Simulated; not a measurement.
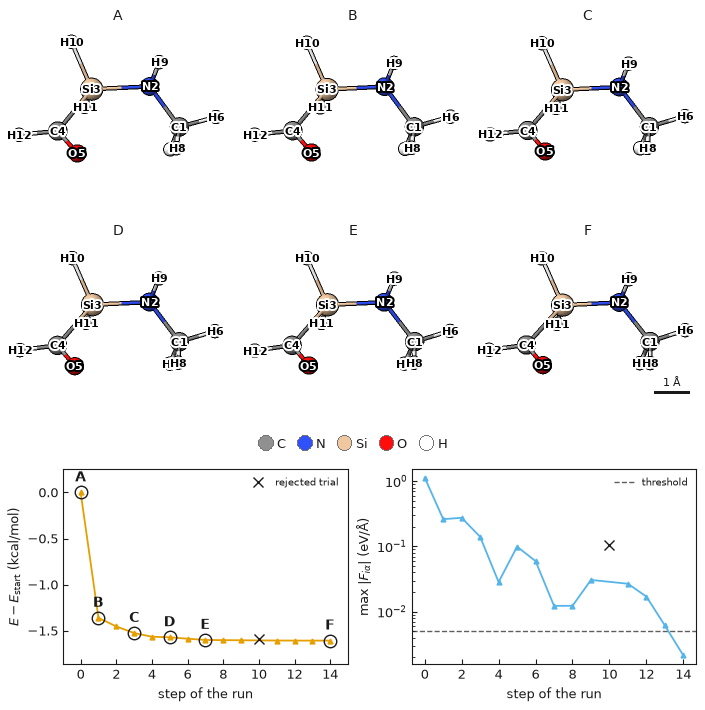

Frames of a relaxation of C₂H₇NOSi, marked on the history of the run. Style: ball-and-stick. Shown from a free direction.

The start comes from PBE-D4/def2-SVP.

All numbers below come from RKS PBE0-D4/def2-TZVP. Set-up: force threshold 0.005 eV/Å; at most 150 steps.

Question: What happens along the run?

Answer: After 13 accepted moves (14 points after the start) the energy has fallen by 1.61 kcal/mol. Largest force component: 1.1 eV/Å at the start, 0.0021 eV/Å at the end. The line search rejected the trial step at point 10 of the run, counted from 0. The atom that moves furthest after the best rigid fit is O5 (0.18 Å). Largest moves by element: O 0.18 Å, H 0.12 Å, N 0.07 Å, Si 0.05 Å, C 0.05 Å. Near-neighbour distances that change, for instance: N2–Si3 1.735 → 1.703 Å, C4–H12 1.145 → 1.121 Å, Si3–C4 1.949 → 1.928 Å, Si3–H10 1.506 → 1.488 Å. From step 0 to 1: O5 moves most (0.04 Å), energy −1.36 kcal/mol. From step 1 to 3: O5 moves most (0.06 Å), energy −0.16 kcal/mol. From step 3 to 5: H12 moves most (0.03 Å), energy −0.05 kcal/mol. From step 5 to 7: O5 moves most (0.04 Å), energy −0.03 kcal/mol. From step 7 to 14: H9 moves most (0.04 Å), energy −0.01 kcal/mol.

```csv
step,"E − E(0), kcal/mol","largest force component, eV/Å",note
0,0.00,1.1370,
1,-1.36,0.2622,
2,-1.45,0.2753,
3,-1.52,0.1407,
4,-1.56,0.0284,
5,-1.57,0.0992,
6,-1.59,0.0597,
7,-1.60,0.0122,
8,-1.60,0.0123,
9,-1.60,0.0307,
10,-1.59,0.1040,rejected
11,-1.61,0.0268,
12,-1.61,0.0170,
13,-1.61,0.0061,
14,-1.61,0.0021,
```

Timing: the PBE0-D4/def2-TZVP relaxation behind this (12 atoms in its input) needed 41 s of wall time on 4 threads of Arm Neoverse V2. Launch command: `dft run in.yaml --threads 4 --pin off --events-out ev --progress --plain --max-ram 10444MiB`. The host was shared, so the time is rough. The program was a development build.
